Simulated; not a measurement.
GdAg₂: geometry relaxation

The run: geometry relaxation of GdAg₂ (I4/mmm, 3 atoms in the cell). Method and program: DFT PBEsol, scalar-relativistic, plane waves, PAW, spin-polarised.

Figures and captions count atoms from 1; the log counts them from 0 in places.

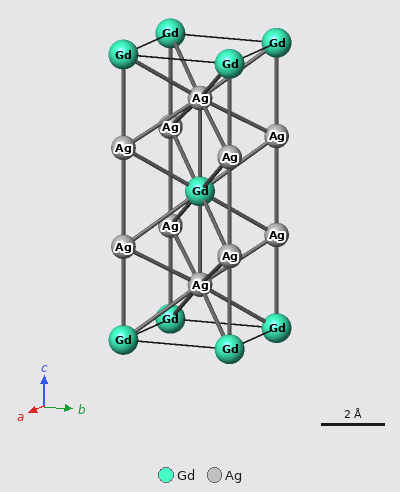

The structure as given in the input (ball-and-stick view of the cell 2 times as large as that of the calculation, set on its symmetry axes, seen slightly off an axis). An atom can appear more than once, as a periodic image. Near neighbours in the periodic cell (some may lie outside the picture): Gd has 10 Ag at 3.02 to 3.06 Å; Ag has 5 Ag at 2.97 to 3.21 Å and 5 Gd at 3.02 to 3.06 Å.

## The input
```yaml
crystal:
  lattice:
    - [-1.844198897, 1.844198897, 4.6252903646]
    - [1.844198897, -1.844198897, 4.6252903646]
    - [1.844198897, 1.844198897, -4.6252903646]
  atoms:
    - { symbol: Gd, position: [0.0, 0.0, 0.0], spin: 7.67 }
    - { symbol: Ag, position: [0.3267221825, 0.3267221825, 0.0] }
    - { symbol: Ag, position: [0.6732778175, 0.6732778175, 0.0] }
basis:
  ecutwfc: 420
  ecutrho_ratio: 4
kpoints:
  mp_grid: { grid: [12, 12, 12] }
hamiltonian:
  xc: pbesol
scf:
  occupations: { method: gaussian, width: 0.05 }
  lower_state_search: "off"
output:
  forces: true
  stress: true
  eigenvalues: true
  populations: true
magnetization:
  spin_polarized: true
relax:
  f_tol: 0.001
  max_steps: 40
checkpoint:
  read: start.run
  write: ck
  compress: false
  write_wavefunctions: false
  write_every: 100000
```

Hardware: 4 threads of Arm Neoverse V1, 24 GiB of memory available, shared host.

Run as:
```bash
dft run input.yaml --threads 4 --pin off --max-ram 8192MiB --backend cpu --events-out ev --progress --plain --runs-dir out
```

## What the program printed
```
Warning: checkpoint.read: spin seed differs: saved bffee7f78164…, current 8679b02e20da…; the loaded state replaces the seed-built initial guess (but the starting_ns of a DFT+U solve that opens without the state's occupation matrices), so the run may converge into the producing seed's basin, or, where the symmetry group that follows from this deck's starting moments and starting_ns does not hold the saved magnetisation, lose that magnetisation at its first build. Where atoms have moved since the state was saved, this difference can also decide whether moments are moved with them. A self-consistent run of this deck without the state starts from its starting moments and, under a DFT+U term, its starting_ns
Warning: checkpoint.read: basis.fft_grid_basis: the saved state records [[1, 0, 0], [0, 1, 0], [0, 0, 1]]; without it this run's FFT boxes would lie on [[1, 0, 1], [0, 1, 1], [0, 0, 1]]; this run lays them on the saved basis, on which the saved density and orbitals are stored
Warning: output.stress: scf.convergence.dr2_threshold = 1e-9 eV (the default of a walk held to its f_tol) is looser than the 3e-10 eV advised for a printed stress (1e-10 eV for each atom of the cell: 3). What an SCF threshold leaves in a stress goes as its square root, and in the free energy as the threshold itself, and one threshold admits the most on a small cell: of the crystals measured, under no hybrid functional and no lock of the moments, on runs that ended without the residual-converged pass, on stresses that held no estimate of that error, the worst erred by over 100 MPa in a component at 1e-7 eV an atom and by under 5 at 1e-10. Every solve of this run answers to scf.convergence.dr2_threshold, and the tensor of one is reported: a single SCF on the reported geometry and on this run's grids (its basis.xc_grid and basis.ecutrho_ratio typed), with scf.convergence.dr2_threshold at 3e-10 eV or tighter, prints it and tightens no other solve. Else set scf.convergence.dr2_threshold to 3e-10 eV or tighter. The threshold is an SCF's pass mark: one that does not reach it within its budget of iterations ends unconverged, or closes short of it on a stop that the run arms, and scf.convergence.dr2_threshold's page says what that costs each kind of run
Gd: projections on atomic orbitals take those of the free atom [Kr 4d10] 4f7 5s2 5p6 5d1 6s2, of charge +0.00 (hamiltonian.pseudopotentials.projection_atoms); the dataset's partial waves leave at most 2.5e-4 of an orbital's norm unspanned inside its sphere
Engine: dft, aarch64-unknown-linux-gnu
Pseudopotentials: kind: paw
Pseudopotential: Gd, paw, valence charge 18, recommended cutoff 420 eV (normal), Gd.paw
Pseudopotential: Ag, paw, valence charge 19, recommended cutoff 420 eV (normal), Ag.paw
Functional definition: PBEsol
  exchange = pbesol_x
  correlation = pbesol_c
Crystal: 3 atoms, lattice volume = 62.924 Å³
Basis set: ecut = 420 eV, 1243 PW (Γ), exchange–correlation on 72×72×72 points (8 copies of the dense FFT grid, shifted against one another)
Bands: 39, of which v1, the nominal top of the filled ones, is band 28 counted from 1 (27 counted from 0)
Symmetry: 16 space group operations
Space group: I4/mmm (ITA 139), of the structure as read, at distance tolerance 4.0e-5 Å
Magnetic group: BNS 139.531 (UNI 1191), of the structure as read, at distance tolerance 4.0e-5 Å
k-points: 163 of 1728
Non-local potential: Gd, projectors of the file, l = 0: 3, l = 1: 2, l = 2: 2, l = 3: 3
Non-local potential: Ag, projectors of the file, l = 0: 3, l = 1: 2, l = 2: 2, l = 3: 1
PAW form: soft (Blöchl's): semilocal exchange-correlation on the pseudo side does not see the compensation charge
PAW frozen core: Gd, regenerated for the run's functional, and the local potential with it (the file was generated under x = pbe(κ = 0.804, μ = 0.2195149727645171), c = pbe(β = 0.06672455060314922))
PAW frozen core: Ag, regenerated for the run's functional, and the local potential with it (the file was generated under x = pbe(κ = 0.804, μ = 0.2195149727645171), c = pbe(β = 0.06672455060314922))
PAW one-centre angular grid: Gd, 590 points (default); XC on 64 Gauss nodes
PAW one-centre angular grid: Ag, 590 points (default); XC on 64 Gauss nodes
Initial density: read from a saved state, or passed on in memory by an earlier SCF of this step, an earlier step, the calling program or the single point that the run made first
Stability of the state it starts from, as read at its close in the collinear treatment: not read negative (Ritz values of 1 − χ₀K, real part plus size of imaginary part, from 0.54 to 1.1, by its mixing steps under the symmetry group of the SCF that read it); its run was given moments
Starting moments: Σ|m| = 7.67 μB on 1 of 3 sites; this step starts from the density that it was given
Initial wavefunctions: pseudopotential atomic-orbital guess
Functional: x = pbesol(κ = 0.804, μ = 0.12345679012345678), c = pbesol(β = 0.046)
iter 1 solved again at ethr=4.15e-9 eV; its pass at ethr=3.10e-3 eV (dr2=2.32e-6 eV) is discarded
SCF iter   1: F=—  HF=-24273.338943 eV  |F-HF|=—  |Δ(HF+E_count)|=         —  Δρ=2.52e-7 (↑7.09e-8 ↓2.52e-7)  dr2=2.12e-11  dr2_m=1.11e-11  M=7.094 μB ∫|m|=7.130 μB  β_m=0.30  ethr=4.15e-9  ⟨swp⟩=4.1  Hψ=91036  notcnv=0
eigensolver tolerance schedule: the retry pair's looser diagonalisation over-reported the residual by 109808.61 of it (diagonalisation noise at 0.17 of the residual, at the tolerance the schedule requests for it); recorded, not acted on — ethr = c·dr2/N_el stays at c = 1.0e-1
preconditioner: auto → Kerker (q_TF=auto, 2.676 Å⁻¹)  [metal: Δε(μ)=0.012 eV  Ē_g=10.313 eV  σ=0.050 eV  W_gap=0.13  n_scr=22 (ndim 8)  ℏωp=28.9 eV  f_vac=0.000  D(μ)=1.50/eV (n_scr^D=10)]
spin=Collinear: Kerker preconditioning applied to the charge; magnetization (m = ρ↑ − ρ↓) channel mixes plain (no charge-response kernel on spin).
SCF iter   2: F=-24273.338943 eV  HF=-24273.338943 eV  |F-HF|=2.18e-11  |Δ(HF+E_count)|=   7.29e-9  Δρ=1.57e-7 (↑4.42e-8 ↓1.57e-7)  dr2=1.67e-11  dr2_m=2.36e-12  M=7.094 μB ∫|m|=7.130 μB  ethr=1.00e-12  ⟨swp⟩=6.5  Hψ=43399  notcnv=0
SCF 1 converged in 2 iterations: F = -24273.338943 eV  dr2 = 1.67e-11
  greatest PAW one-centre occupation: 1.001 electrons in one spin orbital (limit 2), on the Ag atom at site 2 (counted from 0), in its partial waves of l = 0
relax step   1: F+E_penalty+E_count = -24273.33894301 eV  Δ(F+E_penalty+E_count) = +0.000e0 eV  max|allowed force component| = 1.345e-4 eV/Å  Δτ_max = 0.0000 Å  (2 SCF iters, dr2 threshold 1.00e-7 eV, accepted)
Initial density: handed on by an earlier stage of this run
Initial wavefunctions: those handed on with the density
iter 1 solved again at ethr=1.00e-12 eV; its pass at ethr=3.10e-3 eV (dr2=1.66e-11 eV) is discarded
SCF iter   1: F=—  HF=-24273.338943 eV  |F-HF|=—  |Δ(HF+E_count)|=         —  Δρ=1.57e-7 (↑4.40e-8 ↓1.57e-7)  dr2=1.65e-11  dr2_m=2.38e-12  M=7.094 μB ∫|m|=7.130 μB  β_m=0.30  ethr=1.00e-12  ⟨swp⟩=1.9  Hψ=33784  notcnv=0
spin=Collinear: Kerker preconditioning applied to the charge; magnetization (m = ρ↑ − ρ↓) channel mixes plain (no charge-response kernel on spin).
SCF iter   2: F=-24273.338943 eV  HF=-24273.338943 eV  |F-HF|=0.00e0  |Δ(HF+E_count)|=  7.28e-12  Δρ=2.66e-8 (↑1.85e-8 ↓2.66e-8)  dr2=5.07e-13  dr2_m=1.37e-13  M=7.094 μB ∫|m|=7.130 μB  ethr=1.00e-12  ⟨swp⟩=3.0  Hψ=27929  notcnv=0
SCF 2 converged in 2 iterations: F = -24273.338943 eV  dr2 = 5.07e-13
relax step   2: F+E_penalty+E_count = -24273.33894301 eV  Δ(F+E_penalty+E_count) = +3.638e-11 eV  max|allowed force component| = 1.346e-4 eV/Å  Δτ_max = 0.0000 Å  (2 SCF iters, accepted)
```

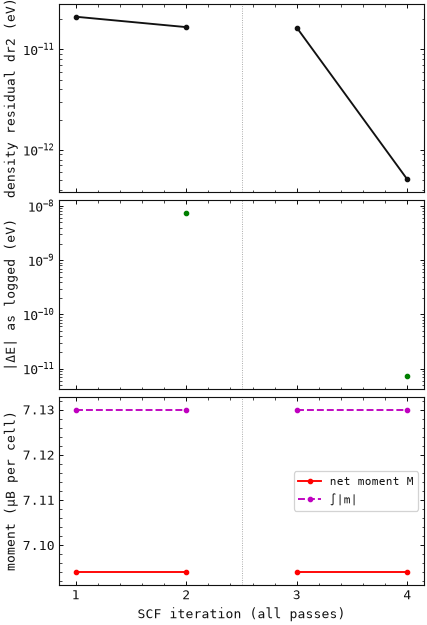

Convergence of the self-consistent field: density residual dr2, size of the energy change and magnetic moment against the SCF iteration. The dotted lines part the SCF passes of the relaxation: geometry steps, rejected trials and re-solves on a re-selected basis. The passes take 2 and 2 iterations. The net moment stays at 7.1 μB per cell.

```
SCF converged after 2 iterations
Magnetization: 7.0943 μB (31.5472 up, 24.4528 down)
Absolute magnetization: 7.1307 μB (∫|ρ↑−ρ↓|, with the PAW one-centre terms)
Spin contamination: 0.0129 ħ² per cell (⟨S²⟩ above its minimum at these occupations)
Per-site moments (μB) at R_I (Å): [(6.969705136892841, 1.2467275941601241), (-0.0038410398361700894, 1.224852468738722), (-0.003841039836169386, 1.224852468738722)]
Free energy (F): -24273.338943 eV
Harris-Foulkes:  -24273.338943 eV  (|F-HF|=0.00e0)
Internal energy: -24273.337064 eV  (E = F + TS)
E sigma→0 (E₀):  -24273.338004 eV
Entropy (-TS):   -0.001879 eV (-0.626 meV/atom)
Fermi energy:    15.997884 eV
--- Per-component energies (eV) ---
  E_band       = -502.764303
  E_kinetic    = 1458.445677
  E_local      = -6642.851047  (includes V_loc(G=0)·N_el)
  E_nonlocal   = 454.676237
  E_hartree    = 2937.853460
  E_xc         = -600.207171
  E_vxc        = -722.720469  (∫ρ·V_xc dr)
  E_paw        = -14014.329873  (= ΣΔE_a)
  E_vpaw       = -926.022181  (= ΣTr[D̂ρ^β])
  E_aug_tail   = 0.000585  (compensation charges beyond the density's cutoff)
  E_ewald      = -7868.231582
  E_core_change = 1.306649  (= ΣΔE_core)
  E_smearing   = -0.001879  (= −TS)
  E_closure    = -0.000000  (closes the sum)
  Σ components = -24273.338943   (vs F -24273.338943, Δ=0.00e0)
--- Forces (eV/Å), atoms counted from 1 ---
  atom   1  Gd     0.00000000     0.00000000    -0.00000000
  atom   2  Ag    -0.00000000    -0.00000000     0.00013460
  atom   3  Ag     0.00000000     0.00000000    -0.00013460
  max |Σ_I F_I| component: 3.47e-18 eV/Å
--- Stress (GPa, compression-positive) ---
       -0.001248      -0.000000       0.000000
       -0.000000      -0.001248       0.000000
        0.000000      -0.000000       0.003995
  P = ⅓ Tr σ = 0.0005 GPa (0.005 kbar)
--- Band table (eV; the first three rows and the last of 326) ---
  k-point 0 ↑: bands = ["-76.3966", "-76.3886", "-39.9103", "-39.8829", "-39.8829", "-39.8788", "-39.8430", "-39.8430", "-29.1675", "-6.6479", "-6.4724", "-6.4724", "9.0492", "10.2013", "10.6904", "10.8463", "10.9863", "11.0658", "11.0658", "11.1590", "11.1590", "11.2284", "11.2528", "11.3456", "11.3704", "11.3704", "11.4391", "11.6896", "11.6896", "12.1695", "14.6886", "16.3424", "17.5756", "17.5756", "18.4382", "20.1454", "23.8850", "25.4170", "25.4170"]
  k-point 1 ↑: bands = ["-76.3963", "-76.3888", "-39.9104", "-39.8868", "-39.8834", "-39.8727", "-39.8456", "-39.8429", "-29.1653", "-6.6432", "-6.4941", "-6.4917", "9.2517", "10.2524", "10.6358", "10.8349", "10.9062", "11.0131", "11.0498", "11.1283", "11.1410", "11.2435", "11.2960", "11.3780", "11.4079", "11.4512", "11.4631", "11.6475", "11.7365", "12.0968", "14.8629", "16.4549", "17.1117", "17.3790", "19.2296", "19.8182", "23.8843", "24.2957", "24.6945"]
  k-point 2 ↑: bands = ["-76.3956", "-76.3894", "-39.9104", "-39.8896", "-39.8850", "-39.8638", "-39.8528", "-39.8426", "-29.1593", "-6.6308", "-6.5508", "-6.5442", "9.7600", "10.3995", "10.4671", "10.7047", "10.9642", "11.0065", "11.0275", "11.1093", "11.1840", "11.2470", "11.3106", "11.3815", "11.4518", "11.4716", "11.5587", "11.5700", "11.8174", "12.0342", "15.2943", "16.7461", "16.8129", "16.8440", "18.8922", "20.2174", "23.1468", "23.9448", "24.1793"]
  k-point 162 ↓: bands = ["-76.4010", "-76.3940", "-39.9053", "-39.8981", "-39.8883", "-39.8883", "-39.8465", "-39.8465", "-26.1162", "-4.4810", "-4.2172", "-4.2172", "10.0533", "10.0996", "10.6782", "10.7784", "10.9154", "10.9154", "11.5089", "11.5089", "11.5768", "11.7561", "11.8861", "12.5531", "16.4352", "16.4596", "16.4602", "16.4602", "16.5245", "16.5245", "16.5979", "17.1122", "19.5875", "20.1419", "20.1419", "21.1672", "21.2700", "21.2700", "25.1683"]
--- Relaxed structure (2 steps of the walk, 2 accepted, 0 SCFs on fresh bases) ---
  F+E_penalty+E_count = -24273.33894301 eV   max|allowed force component| = 1.346e-4 eV/Å
  atoms:
    - { symbol: Gd, position: [0.0, 0.0, 0.0] }
    - { symbol: Ag, position: [0.3267221825, 0.3267221825, 0.0] }
    - { symbol: Ag, position: [0.6732778175, 0.6732778175, 0.0] }
--- Löwdin populations: 3 sites ---
  site symbol       q [e]    m [muB]
     0     Gd     18.3096     7.1200
     1     Ag     18.6856    -0.0164
     2     Ag     18.6856    -0.0164
  spilling = 0.005701 (of n_electrons = 56.000000)
```

## File populations.tsv
```
# site	symbol	l	j	q_up	q_dn
# orbitals = lowdin
# n_electrons = 56.000000
# spilling = 0.005701
# projection_atom_Gd: [Kr 4d10] 4f7 5s2 5p6 5d1 6s2
0	Gd	0_5S	-	0.985758	0.988143
0	Gd	0_6S	-	0.409376	0.383712
0	Gd	1_5P	-	2.993521	2.987174
0	Gd	2_5D	-	1.330261	1.112530
0	Gd	3_4F	-	6.995878	0.123216
1	Ag	0_4S	-	0.990380	0.990099
1	Ag	0_5S	-	0.487344	0.502429
1	Ag	1_4P	-	2.995284	2.994587
1	Ag	2_4D	-	4.861587	4.863887
2	Ag	0_4S	-	0.990380	0.990099
2	Ag	0_5S	-	0.487344	0.502429
2	Ag	1_4P	-	2.995284	2.994587
2	Ag	2_4D	-	4.861587	4.863887
```

## Trajectory as extended XYZ (Å, eV, eV/Å), 2 frames, from step=1 to step=2
```
3
Lattice="-1.8442 1.8442 4.6253 1.8442 -1.8442 4.6253 1.8442 1.8442 -4.6253" Properties=species:S:1:pos:R:3:forces:R:3 step=1 energy=-24273.33894
Gd    0.0000    0.0000    0.0000    0.0000   0.0000   0.0000
Ag    0.0000    0.0000    3.0224    0.0000   0.0000   0.0001
Ag    0.0000    0.0000    6.2282    0.0000   0.0000  -0.0001
3
Lattice="-1.8442 1.8442 4.6253 1.8442 -1.8442 4.6253 1.8442 1.8442 -4.6253" Properties=species:S:1:pos:R:3:forces:R:3 step=2 energy=-24273.33894
Gd    0.0000    0.0000    0.0000    0.0000   0.0000   0.0000
Ag    0.0000    0.0000    3.0224    0.0000   0.0000   0.0001
Ag    0.0000    0.0000    6.2282    0.0000   0.0000  -0.0001
```

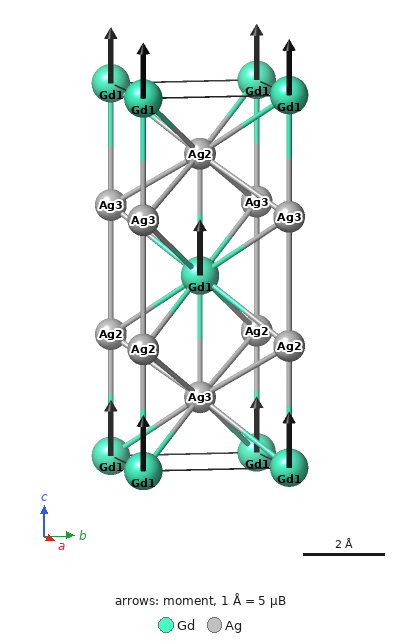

Magnetic moments of the sites as black arrows (ball-and-stick view of the cell 2 times as large as that of the calculation, set on its symmetry axes, seen slightly off an axis; atoms are numbered from 1 in the order of the input); small moments hardly show. The run is collinear, so the axis drawn is arbitrary. Site moments: Gd1 (6.97 μB). They are counted near the atoms and needn't add up to the moment of the cell.

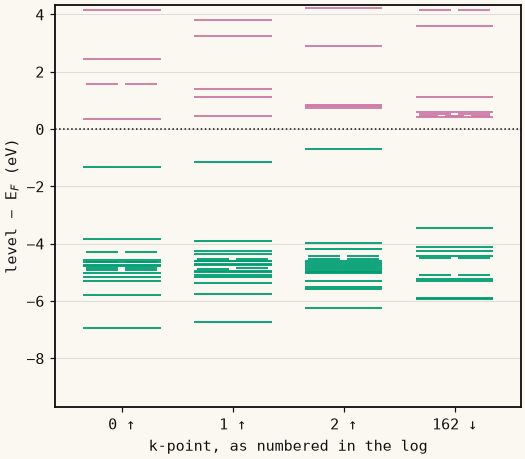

Kohn–Sham levels near the Fermi level (dotted) at the few k-points that the log prints; levels within 0.02 eV of each other stand side by side. The system is metallic on the full mesh.

## Summary

- outcome: converged
- space group (tolerance 0.01 Å): I4/mmm (139)
- electrons treated: 56
- free energy: −24273.3389 eV
- Fermi energy: 15.998 eV
- gap on the k-point mesh: none (metallic)
- net moment of the cell: 7.09 μB
- integrated absolute moment: 7.13 μB
- pressure: 0.00 GPa
- final volume: 62.92 Å³
- largest force (length of the vector) at the end: under 0.001 eV/Å
- final cell: a = 5.310 Å, b = 5.310 Å, c = 5.310 Å, α = 139.35°, β = 139.35°, γ = 58.84°
- wall time: 17 s (CPU time 63 s)
- peak memory: 0.81 GiB

Warnings of the run: the SCF threshold is looser than advised for the printed stress.
